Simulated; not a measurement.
# Cs on Ru(0001): the work function

The potential energy of an electron, averaged over planes parallel to the surface, for a clean slab of Ru(0001) and one with Cs on its upper face (PBE). Zero is each slab's Fermi level.

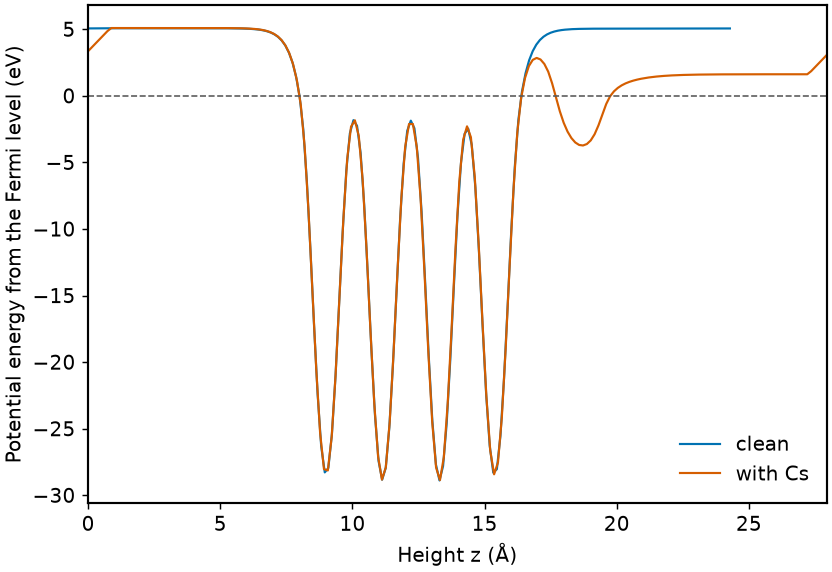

There is one Cs atom to 25.3 Å² of surface. Cs lowers the work function of the covered face from 5.05 to 1.62 eV; the bare lower face of the same slab stays at 5.09 eV. A drop means that the layer carries a dipole with its positive end outwards, of 0.48 e Å for each adsorbate. The slopes at the cell's edges are the counter-step of the dipole correction.

Values given without a source come from calculations.

What the underlying runs cost (PBE, cutoff 420 eV), all on 4 threads of Arm Neoverse V2, shared host:

| run | formula | atoms | k-mesh | wall time |
| --- | --- | --- | --- | --- |
| relaxation of atoms | Ru | 4 | 12×12×1 | 9 s |
| relaxation of atoms and DOS | CsRu16 | 17 | 6×6×1 | 2.2 min |
